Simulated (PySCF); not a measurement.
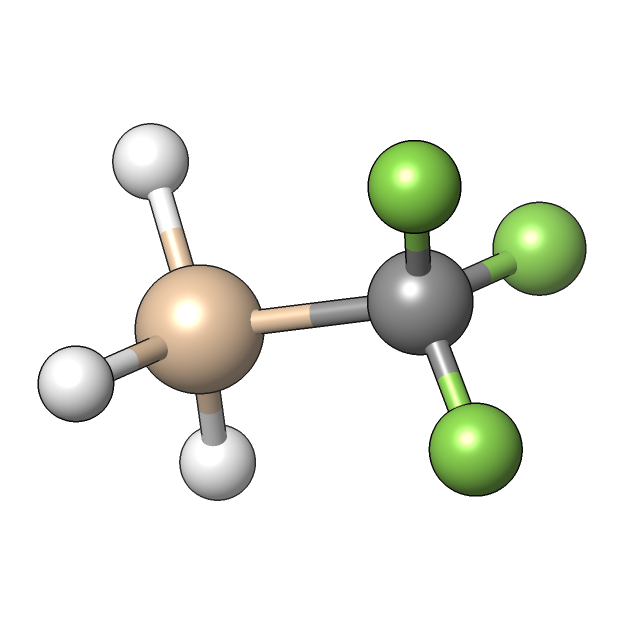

The picture shows a molecular structure as a ball-and-stick model. Colours: fluorine green, carbon grey, silicon light orange, hydrogen white.

The geometry was computed by an optimisation with PBE0-D3(BJ)/def2-SVP. No frequency run is at hand to confirm it as a minimum.

Count the atoms of each element.

CH₃F₃Si, 8 atoms: 1 carbon, 3 hydrogen, 3 fluorine and 1 silicon.

How many bonds of each kind are drawn?

3 C–F, 3 Si–H, 1 C–Si.

Name functional groups in it.

Among them: C–F bond, Si–H bond.

Does it have rings?

It has no ring.

Give a SMILES string for it.

FC(F)(F)[SiH3]

The parts below concern this one geometry. Atoms keep their numbers from picture to picture.

### Shape

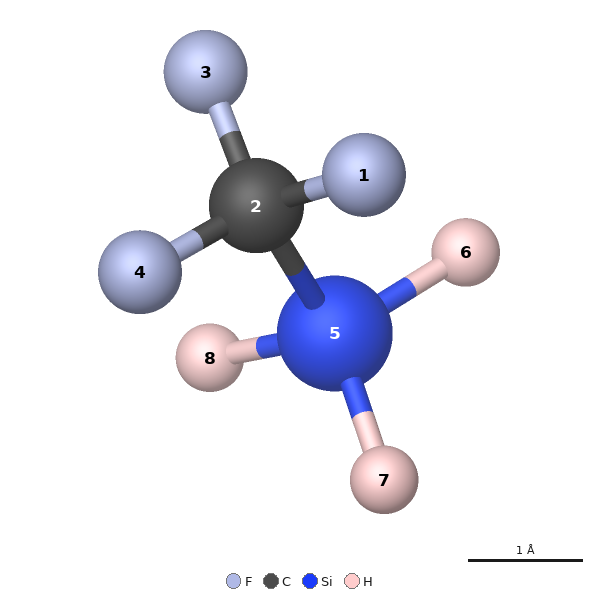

Atoms carry their numbers in the input. No frequency run is at hand to confirm it as a minimum.

Estimate the angles F1–C2–F3, F1–C2–Si5, C2–Si5–H6, H6–Si5–H7.

```csv
angle,degrees
F1–C2–F3,107.2
F1–C2–Si5,111.4
C2–Si5–H6,107.7
H6–Si5–H7,111.1
```

### Excitation

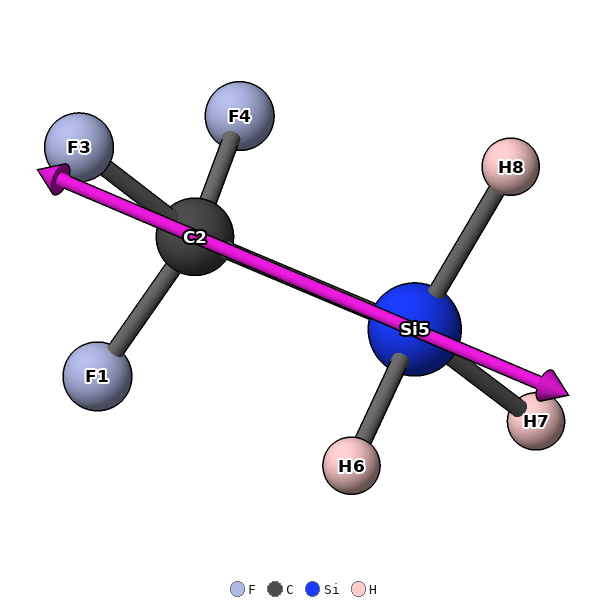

The double arrow shows the direction of the transition dipole to excited singlet state 1 (its length means nothing). No frequency run is at hand to confirm it as a minimum. Properties computed with TDDFT PBE0/def2-SVPD, vertical, gas phase, core orbitals frozen in the response (PySCF 2.14.0).

How is the transition polarised?

Nearly parallel to the C2–Si5 bond.

Where does the transition lie, and how strong is it?

8.71 eV (142 nm), oscillator strength 0.031, mainly HOMO → LUMO (weight 0.92); transition dipole 0.96 D.

### NMR shielding

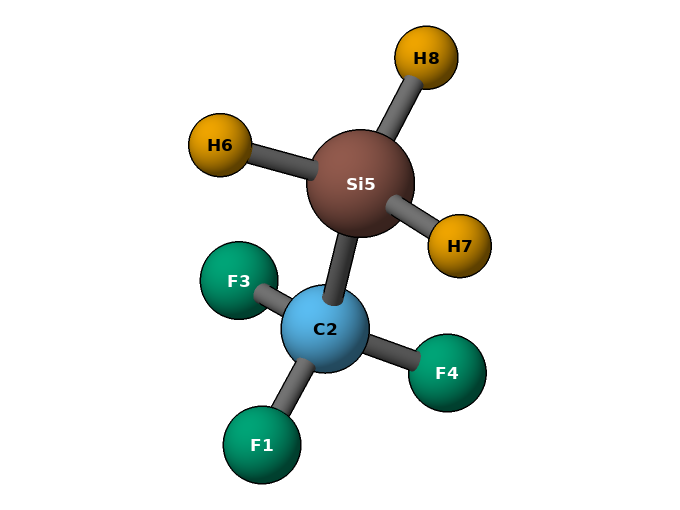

No frequency run is at hand to confirm it as a minimum. Level of theory: GIAO ωB97X-D/pcSseg-1 NMR shielding, non-relativistic, IEF-PCM chloroform (PySCF 2.14.0). Principal shieldings σ11 ≤ σ22 ≤ σ33, span Ω = σ33 − σ11, skew κ = 3(σiso − σ22)/Ω.

Give the shielding tensors of the F atoms.

```
      atom    σ11    σ22    σ33   σiso      Ω      κ
F1, F3, F4  153.8  267.8  333.2  251.6  179.4  −0.27
```

Shieldings and span in ppm.

### Polarisability

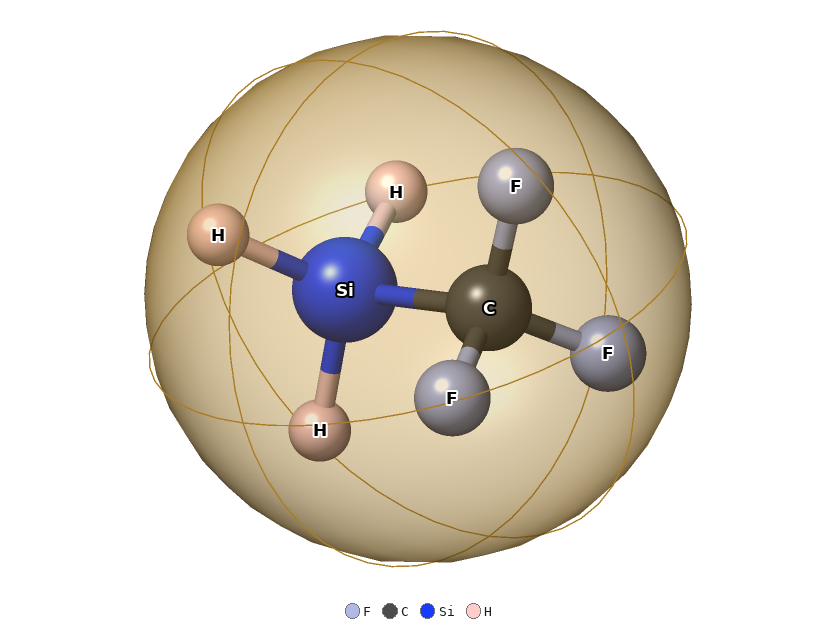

The ellipsoid shows the static dipole polarisability: its half-axes are proportional to the principal values. No frequency run is at hand to confirm it as a minimum. Method: PBE0/def2-SVPD in chloroform (IEF-PCM) (PySCF 2.14.0).

Give the principal values, the mean and the anisotropy.

Principal values 51.1, 51.1, 54.5 bohr³; mean 52.2 bohr³ (7.74 Å³); anisotropy 3.4 bohr³, so the longest axis is 1.07 times the shortest.

### Charges

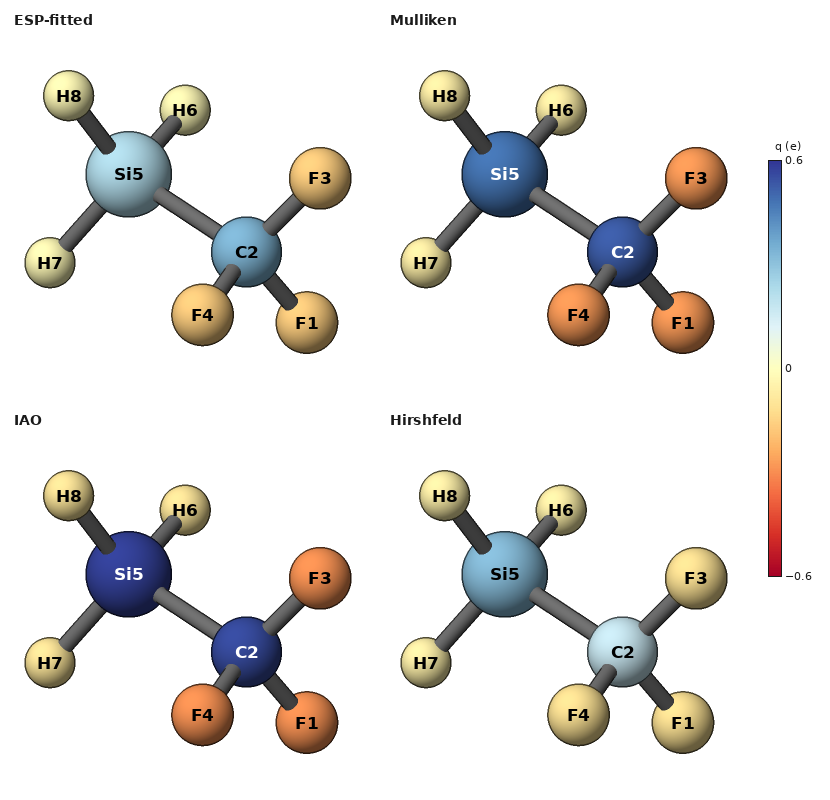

Atomic charges of one calculation by 4 schemes, on one colour scale. No frequency run is at hand to confirm it as a minimum. Computed with PBE0/pcSseg-1 in acetonitrile (IEF-PCM) (PySCF 2.14.0).

On which atom do the schemes disagree most?

On C2 (from 0.17 to 0.56 e).

List the charges (e), one line for each set of equivalent atoms.

```tsv
atom	ESP-fitted	Mulliken	IAO	Hirshfeld
F1, F3, F4	−0.16	−0.28	−0.29	−0.11
C2	0.33	0.52	0.56	0.17
Si5	0.22	0.48	0.57	0.32
H6, H7, H8	−0.02	−0.06	−0.09	−0.06
```

Mulliken values depend strongly on the basis set and can even reverse the polarity of a bond.

Wall times with 8 atoms in the input: wB97X-D/pcSseg-1 NMR shielding, 6.9 s; PBE0/pcSseg-1 NMR shielding, 7.7 s; TDDFT PBE0/def2-SVPD (2 runs), 9.7 to 11 s each; PBE0-D3(BJ)/def2-SVP geometry optimisation, 16 s. They ran on one thread (processor not recorded). Each time covers all that its run computed.
